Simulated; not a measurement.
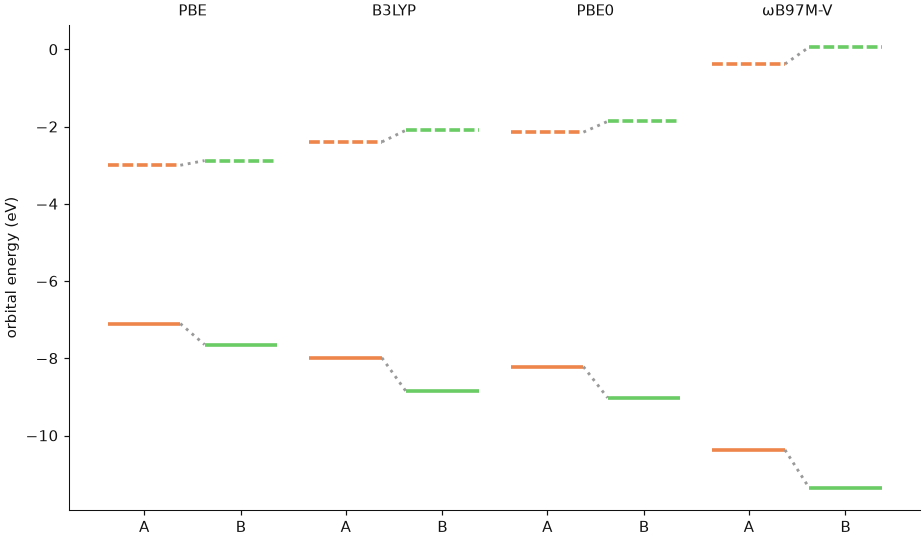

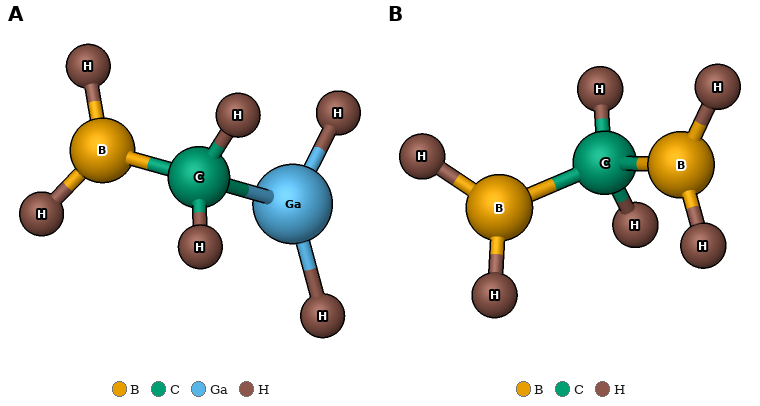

One change: A, CH₆BGa (SMILES B[CH2][GaH2]), becomes B, CH₆B₂ (SMILES BCB). GaH₂ on C is replaced by BH₂. HOMO (solid) and LUMO (dashed) computed in def2-TZVPP at PBE0-D4/def2-TZVP geometries, both minima by their frequencies, gas phase. Empty levels above zero depend strongly on the basis.

Question: What does the change do to HOMO and LUMO?

Answer: PBE: the HOMO falls by 0.54 eV, the LUMO rises by 0.12 eV, and the separation goes from 4.10 to 4.76 eV. B3LYP: the HOMO falls by 0.87 eV, the LUMO rises by 0.31 eV, and the separation goes from 5.59 to 6.77 eV. PBE0: the HOMO falls by 0.81 eV, the LUMO rises by 0.28 eV, and the separation goes from 6.07 to 7.16 eV. ωB97M-V: the HOMO falls by 0.99 eV, the LUMO rises by 0.44 eV, and the separation goes from 9.99 to 11.42 eV.

Question: Do the functionals agree on the effect?

Answer: They agree on the direction for both levels; the HOMO shift lies between −0.99 and −0.54 eV and the LUMO shift between 0.12 and 0.44 eV, while the separations themselves differ by up to 6.7 eV between functionals.
